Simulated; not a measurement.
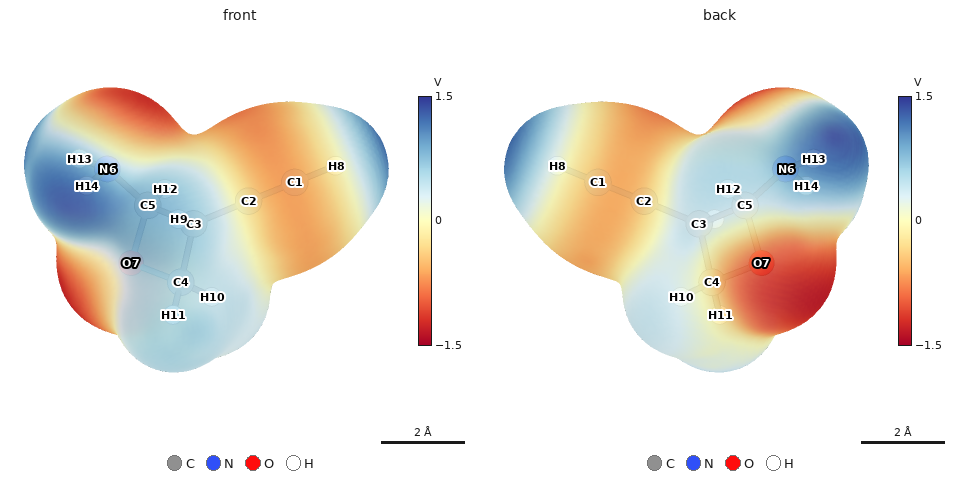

Figure 1: C₅H₇NO. The electrostatic potential painted on the density surface at 0.001 e/bohr³, seen from the front and from behind; the colour scale runs from red (negative) to blue (positive).

Geometry: r2SCAN-D4/def2-SVP.

These are results of isolated molecule in a Gaussian basis; Kohn-Sham density functional theory, functional PBE0, not measurements.

```yaml
atoms:
  - { symbol: C, position_ang: [1.3656, 2.0433, 1.7388] }
  - { symbol: C, position_ang: [1.0927, 1.9202, 0.5606] }
  - { symbol: C, position_ang: [0.7418, 1.7495, -0.8318] }
  - { symbol: C, position_ang: [-0.7430, 1.6961, -1.2601] }
  - { symbol: C, position_ang: [0.8089, 0.3351, -1.4707] }
  - { symbol: N, position_ang: [1.8818, 0.0684, -2.3387] }
  - { symbol: O, position_ang: [-0.4990, 0.5544, -2.0884] }
  - { symbol: H, position_ang: [1.6140, 2.1562, 2.7777] }
  - { symbol: H, position_ang: [1.3095, 2.4553, -1.4637] }
  - { symbol: H, position_ang: [-1.4245, 1.4747, -0.4170] }
  - { symbol: H, position_ang: [-1.1297, 2.5591, -1.8279] }
  - { symbol: H, position_ang: [0.7430, -0.4703, -0.7151] }
  - { symbol: H, position_ang: [1.8541, -0.8838, -2.6990] }
  - { symbol: H, position_ang: [1.8836, 0.7111, -3.1307] }
```

Describe the electrostatic potential map.

Answer. The most negative region (about −1.3 V) lies over O7, the most positive (about +1.3 V) over H13 and H14. O7 is a likely acceptor of a hydrogen bond.

What dipole moment does the calculation give?

Answer. Its dipole moment is 0.49 D.

Run time: the run behind this (14 atoms in its input) needed 7.5 s (wall time) on 2 threads of Intel Xeon at 2.7 GHz. Command: `dft run input.yaml --threads 2 --pin off --max-ram 5220MiB --events-out events.jsonl --progress --plain --runs-dir runs`. The host was shared, so the time is rough. The program was a development build.
